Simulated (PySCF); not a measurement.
## Hg⁺: atomic calculation

Hg⁺, configuration 1s2 2s2 2p6 3s2 3p6 3d10 4s2 4p6 4d10 4f14 5s2 5p6 5d10 6p1, multiplicity 2. Computed at this level: unrestricted PBE0, x2c-TZVPPall plus 1 even-tempered diffuse shell per l, spin-free X2C-1e, Gaussian nucleus (PySCF).

### Input
```python
from pyscf import gto, scf, dft, mp, cc
import basis_set_exchange as bse
mol = gto.M(atom="Hg 0 0 0", charge=1, spin=1, symmetry="D2h",
            basis=gto.basis.parse(bse.get_basis("x2c-TZVPPall", elements=["Hg"], fmt="nwchem", augment_diffuse=1)),
            nucmod="G")
mf = dft.UKS(mol, xc="PBE0").sfx2c1e()
mf.irrep_nelec = {'Ag': (11, 11), 'B1g': (3, 3), 'B2g': (3, 3), 'B3g': (3, 3), 'Au': (1, 1), 'B1u': (6, 6), 'B2u': (7, 6), 'B3u': (6, 6)}
mf.kernel()
```

The script is an equivalent of what the driver set up; the driver started from orbitals of its own, so the log can be shorter than this script's would be, and it computed the properties (radii, ⟨L²⟩, response) afterwards. It held the occupations shell by shell, which the script's counts by irreducible representation don't always enforce.

### The program's output (extracts)
```
damping factor = 0
level_shift factor = 0
DIIS = <class 'pyscf.scf.diis.CDIIS'>
diis_start_cycle = 1
diis_space = 10
diis_damp = 0
SCF conv_tol = 1e-09
SCF conv_tol_grad = None
number electrons alpha = 40  beta = 39
XC functionals = PBE0
    C. Adamo and V. Barone.,  J. Chem. Phys. 110, 6158 (1999)
    M. Ernzerhof and G. E. Scuseria.,  J. Chem. Phys. 110, 5029 (1999)
cycle= 1 E= -19624.9089329232  delta_E= -0.0196  |g|= 0.159  |ddm|= 0.309
cycle= 2 E= -19624.90885076  delta_E= 8.22e-05  |g|= 0.147  |ddm|= 0.126
cycle= 3 E= -19624.9107034372  delta_E= -0.00185  |g|= 0.0135  |ddm|= 0.0594
cycle= 4 E= -19624.9107460273  delta_E= -4.26e-05  |g|= 0.00157  |ddm|= 0.0126
cycle= 5 E= -19624.9107537609  delta_E= -7.73e-06  |g|= 0.000551  |ddm|= 0.0103
cycle= 6 E= -19624.9107545867  delta_E= -8.26e-07  |g|= 0.000104  |ddm|= 0.00414
cycle= 7 E= -19624.9107546004  delta_E= -1.37e-08  |g|= 1.24e-05  |ddm|= 0.000501
cycle= 8 E= -19624.9107546007  delta_E= -2.84e-10  |g|= 2.36e-06  |ddm|= 6.63e-05
converged SCF energy = -19624.9107546007  <S^2> = 0.75668188  2S+1 = 2.0066708
```

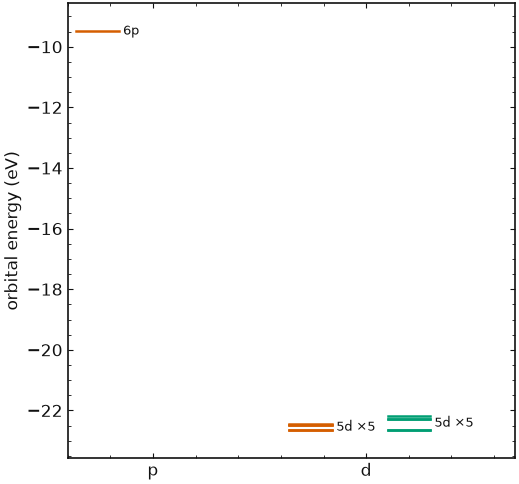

Fig. 1: Orbital energies of the mean field, from the top down to −22.6 eV, by angular momentum, α spin at the left of each column and β at the right; ×n counts the orbitals under one label. Empty levels that the record names by l alone aren't drawn. The highest filled orbital is 6p α at −9.49 eV, the lowest empty one s α at −14.9 eV.

### Summary

- outcome: converged
- total energy: −19624.9108 hartree
- ⟨S²⟩: 0.757
- ⟨L²⟩: 2.03
- SCF iterations: 8
- hardware: 1 CPU thread, shared host
- CPU time: 7.4 s (integrals apart)

### Notes

The driver held the occupations shell by shell, and empty s levels lie below the filled 6p. This is not the ground configuration of the species.
